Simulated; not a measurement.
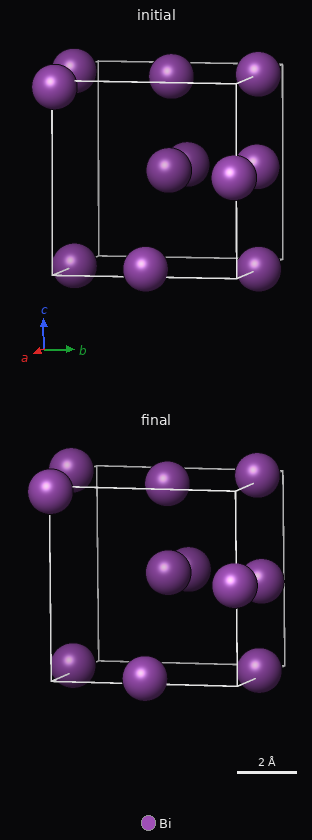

The structure of crystalline Bi (a generated structure, set up in P1) (coarse preliminary run) before (top) and after (bottom) a relaxation, at one scale.

A spheres-only model of the cell of the calculation, seen slightly off an axis.

All numbers below come from an electronic-structure code, DFT PBE, scalar-relativistic, plane waves, PAW.

Input
```yaml
crystal:
  lattice:
    - [6.4765211092, 0.0041775033, 0.0295143539]
    - [0.0041775033, 6.4854920624, 0.0285374991]
    - [0.0296147682, 0.0286345899, 6.6930860865]
  atoms:
    - { symbol: Bi, position: [-0.017271202, 0.0093544388, -0.0349159409] }
    - { symbol: Bi, position: [-0.0159284722, -0.017576025, 0.5153099] }
    - { symbol: Bi, position: [0.9880274023, 0.5031977261, 0.0389496218] }
    - { symbol: Bi, position: [1.0115162585, 0.4845431145, 0.4784788639] }
    - { symbol: Bi, position: [0.5232252672, 0.0003607517, 0.0009922763] }
    - { symbol: Bi, position: [0.5202104563, -0.0082140748, 0.5256479447] }
    - { symbol: Bi, position: [0.48799848, 0.5200764912, -0.0216677352] }
    - { symbol: Bi, position: [0.5022218099, 0.5082575775, 0.4972050694] }
basis:
  ecutwfc: 420
kpoints:
  mp_grid: { grid: [4, 4, 4] }
hamiltonian:
  xc: pbe
scf:
  occupations: { method: gaussian, width: 0.2 }
  lower_state_search: "off"
output:
  forces: true
  stress: true
  eigenvalues: true
relax:
  adjacent_minimum: "off"
  f_tol: 0.025
  max_steps: 60
  cell: { stress_tol: 0.25 }
```

Run as
```bash
dft run input.yaml --threads 1 --pin off --max-ram 2048MiB --backend cpu --events-out ev --progress --plain --runs-dir out
```

Summarise the run.

The run was cut off at its time limit before the relaxation converged, so the last structure is only a point on the way. Bi6 moves most relative to the cell: 0.33 Å along [−2 1 −3]. Cell: a 6.477 → 6.585 Å (+1.7 %), b 6.486 → 6.550 Å (+1.0 %), c 6.693 → 6.699 Å (+0.1 %), α 89.5° → 90.5°, β 89.5° → 89.9°, γ 89.9° → 90.2°. Volume +2.8 %. Among the contacts that change: Bi5–Bi6 3.183 → 3.645 Å, Bi5–Bi6 (another image) 3.511 → 3.058 Å, Bi1–Bi5 2.984 → 3.301 Å, Bi2–Bi6 3.005 → 3.233 Å. Bond angles that change, for instance: Bi5–Bi6–Bi8 95.0° → 84.2°, Bi6–Bi8–Bi7 84.7° → 94.7°, Bi5–Bi6–Bi8 86.3° → 95.0°. The space group stays P1 (No. 1). The energy falls by 52.0 meV per atom in 2 geometry steps. The largest force component goes from 0.64 to 0.17 eV/Å. Pressure: 1.83 GPa at the start and −0.22 GPa at the end. The run took 6.8 min on 1 thread of Arm Neoverse V1 (shared host), peak memory 0.79 GiB.
